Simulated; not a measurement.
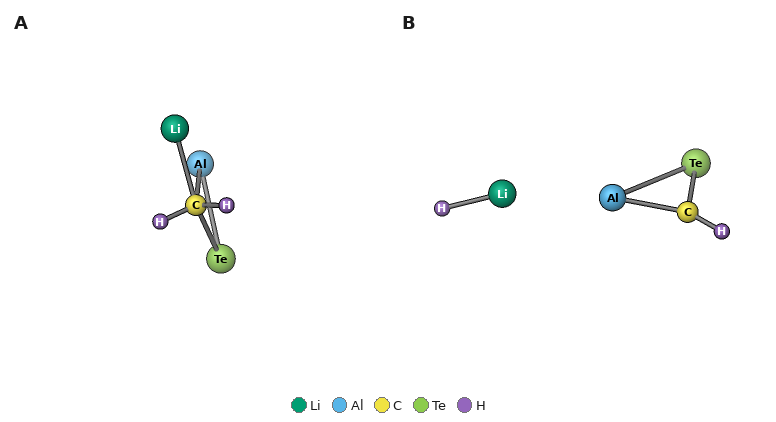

2 stationary structures of one formula. Geometries: PBE0-D4/def2-TZVP. Electronic energies: RHF-CCSD(T) (frozen core)/def2-TZVPP, without zero-point energy. No frequency run is at hand to confirm each as a minimum.

**Which is lowest in energy, and by how much?**

A is lowest (Cs); B lies 2.820 eV above it (C1).

Give E(B) − E(A) in eV at these levels too: RHF-CCSD(T) (frozen core)/def2-TZVPP; r2SCAN-D4/def2-TZVPP; B3LYP-D4/def2-TZVPP; PBE0-D4/def2-TZVPP; PBE-D4/def2-TZVPP; PBE0-D4/def2-TZVP; ωB97M-V/def2-TZVPP.

| level | E(B) − E(A) (eV) |
| --- | --- |
| RHF-CCSD(T) (frozen core)/def2-TZVPP | +2.820 |
| r2SCAN-D4/def2-TZVPP | +3.003 |
| B3LYP-D4/def2-TZVPP | +2.792 |
| PBE0-D4/def2-TZVPP | +3.124 |
| PBE-D4/def2-TZVPP | +2.831 |
| PBE0-D4/def2-TZVP | +3.126 |
| ωB97M-V/def2-TZVPP | +2.951 |

Cost: 14 timed runs behind this (inputs of 6 atoms) took 3.7 to 96 s of wall time each (median 15 s), on 2 threads of Arm Neoverse N1. The hosts were shared, so the times are rough. The program was a development build.
